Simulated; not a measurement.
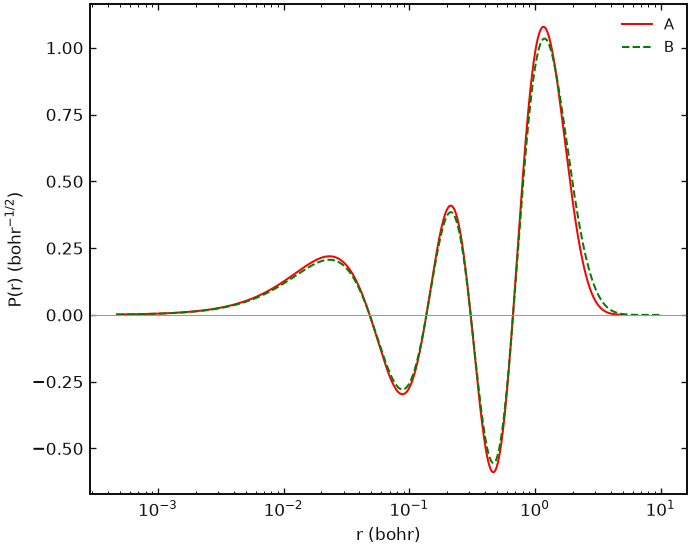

Two charge states of bohrium were computed: Bh in [Rn] 5f14 6d5 7s2 (high spin); Bh⁷⁺ in [Rn] 5f14. Method: scalar-relativistic Kohn-Sham, PBE, spin-polarised, spherical densities, finite nucleus; computed with the in-house radial solver.

The plot shows P(r) = r R(r) of the 6p up orbital in both runs (large components where relativistic).

> Which curve belongs to which run?

A is Bh⁷⁺ in [Rn] 5f14 (⟨r⟩ = 1.27 bohr, eigenvalue −127.3 eV); B is Bh in [Rn] 5f14 6d5 7s2 (high spin) (⟨r⟩ = 1.34 bohr, eigenvalue −44.3 eV). Fewer electrons screen less, so the orbital shrinks.

Run times: of two timed runs behind this, the shorter took 0.38 s of wall time and the longer 4 s, on one thread (processor not recorded).
